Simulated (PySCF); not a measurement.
## Run report: C3H4O2SSi, NMR shielding calculation

C3H4O2SSi, computed with GIAO PBE0/cc-pVTZ NMR shielding, non-relativistic, gas phase (PySCF 2.14.0).

The geometry comes from this level: PBE0-D3(BJ)/def2-SVP. Figures and captions count atoms from 1; the log counts them from 0 in places.

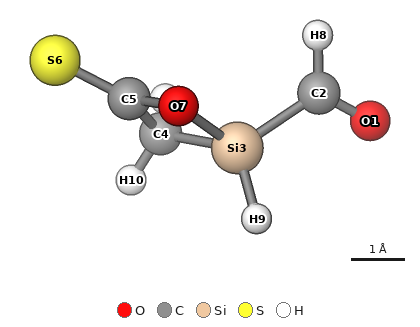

The structure as given in the input (ball-and-stick view, seen at a tilt; atoms are numbered from 1 in the order of the input). Bond lengths as drawn: C–C 1.53 Å, C–H 1.10 to 1.12 Å, C–O 1.21 to 1.36 Å, C–S 1.61 Å, C–Si 1.88 to 1.92 Å, H–Si 1.48 Å and O–Si 1.74 Å.

**Input file**
```
{"job": {"kind": "nmr", "xc": "PBE0", "basis": "cc-pVTZ", "pop": true}, "charge": 0, "multiplicity": 1}
O     -2.978462    -0.711982     0.008173
C     -2.036842    -0.462629     0.719605
Si    -0.569940     0.551292     0.012888
C      1.045666    -0.369020    -0.269867
C      1.514125     0.438817     0.939321
S      2.930471     0.424572     1.710824
O      0.446702     1.209992     1.260167
H     -1.990492    -0.852783     1.772979
H     -1.050629     1.566937    -0.955387
H      1.612514    -0.122189    -1.179895
H      1.094875    -1.455800    -0.113703
```

The first line tells a small driver script what to run in PySCF; the rest is the geometry in Å.

Machine: 1 CPU thread, shared host.

Launched with:
```bash
OMP_NUM_THREADS=1 python <driver script> task.json out
```

**The program's output**
```
coarse grid: 11160 points
cycle   1  E = -954.2163125809  dE =  1.161e+00  |g| = 9.812e-01  |ddm| = 6.488e+00
cycle   2  E = -953.6068339250  dE =  6.095e-01  |g| = 2.019e+00  |ddm| = 3.335e+00
cycle   3  E = -954.4007274219  dE = -7.939e-01  |g| = 2.213e-01  |ddm| = 2.239e+00
cycle   4  E = -954.4086007915  dE = -7.873e-03  |g| = 1.193e-01  |ddm| = 4.034e-01
cycle   5  E = -954.4107745371  dE = -2.174e-03  |g| = 3.978e-02  |ddm| = 1.511e-01
cycle   6  E = -954.4111041277  dE = -3.296e-04  |g| = 9.565e-03  |ddm| = 6.148e-02
cycle   7  E = -954.4111225086  dE = -1.838e-05  |g| = 4.527e-03  |ddm| = 1.667e-02
cycle   8  E = -954.4111271622  dE = -4.654e-06  |g| = 1.294e-03  |ddm| = 6.484e-03
final grid: 101200 points
cycle   9  E = -954.4093225678  dE = -1.521e-05  |g| = 1.535e-02  |ddm| = 7.665e-02
cycle  10  E = -954.4091817096  dE =  1.409e-04  |g| = 2.964e-02  |ddm| = 5.062e-02
cycle  11  E = -954.4093683211  dE = -1.866e-04  |g| = 2.943e-03  |ddm| = 3.452e-02
cycle  12  E = -954.4093700290  dE = -1.708e-06  |g| = 7.947e-04  |ddm| = 3.999e-03
cycle  13  E = -954.4093701409  dE = -1.119e-07  |g| = 1.564e-04  |ddm| = 9.791e-04
cycle  14  E = -954.4093701464  dE = -5.493e-09  |g| = 5.815e-05  |ddm| = 3.214e-04
cycle  15  E = -954.4093701473  dE = -8.326e-10  |g| = 2.125e-05  |ddm| = 1.056e-04
```

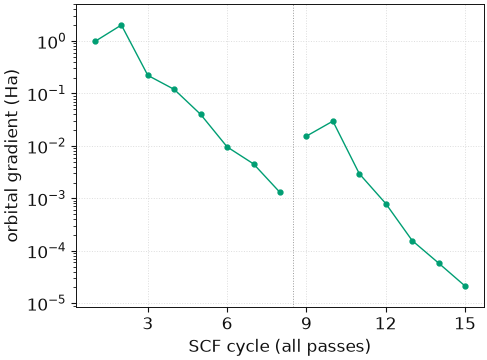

Convergence of the self-consistent field: orbital gradient against the SCF cycle. The dotted line marks the change from a coarse to the final integration grid. The first 8 cycles use a coarse grid, the final grid takes over at cycle 9, and the field converges after 15 cycles in all.

```
converged SCF energy = -954.4093701473

GIAO shielding tensors (ppm)
atom      isotropic    diamagn.    paramagn.     s11        s22        s33       span
  0 O     -596.095     399.581    -995.676  -1668.098   -548.645    428.458   2096.556
  1 C      -53.275     243.911    -297.186   -165.973    -86.058     92.206    258.178
  2 Si     379.664     888.059    -508.395    335.585    388.538    414.869     79.285
  3 C      149.364     247.602     -98.238    118.065    133.894    196.133     78.068
  4 C      -38.301     246.403    -284.705   -211.463     27.881     68.678    280.141
  5 S       65.089    1057.540    -992.450   -358.843     41.763    512.349    871.192
  6 O       -9.615     388.574    -398.189   -245.477     24.449    192.181    437.658
  7 H       18.901      27.735      -8.833     12.616     20.517     23.571     10.955
  8 H       26.092      29.139      -3.047     23.475     24.513     30.289      6.814
  9 H       28.139      29.587      -1.447     25.260     27.421     31.738      6.477
 10 H       28.302      30.131      -1.829     25.745     27.429     31.731      5.986
```

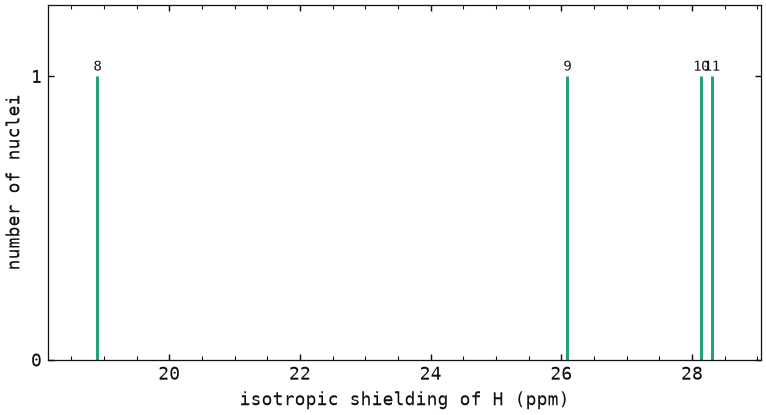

Isotropic shieldings of the hydrogen nuclei in this fixed geometry, labelled by atom number; shielding grows to the right, so chemical shift grows to the left. The least shielded is H8 (18.9 ppm), the most shielded H11 (28.3 ppm).

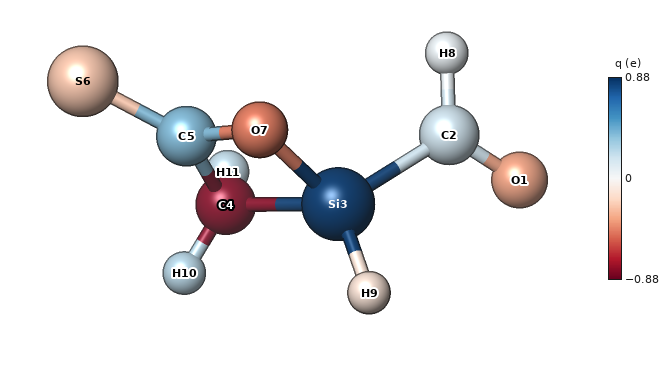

ESP-fitted charges, as the colour of each atom (ball-and-stick view, seen at a tilt; atoms are numbered from 1 in the order of the input). By element: O −0.45 to −0.37, C −0.81 to +0.39, Si +0.84, S −0.24 and H −0.11 to +0.26 e.

**Summary**

```tsv
quantity	value
outcome	converged
total energy	−954.409370 hartree
HOMO	−6.71 eV
LUMO	−2.46 eV
dipole moment	2.15 D
isotropic shielding, O	−596.1 to −9.6 ppm
isotropic shielding, C	−53.3 to 149.4 ppm
isotropic shielding, Si	379.7 ppm
isotropic shielding, S	65.1 ppm
isotropic shielding, H	18.9 to 28.3 ppm
wall time	49 s
peak memory	1 GiB
```

Hardware: one thread of Arm Neoverse V1. The machine was shared with other jobs.
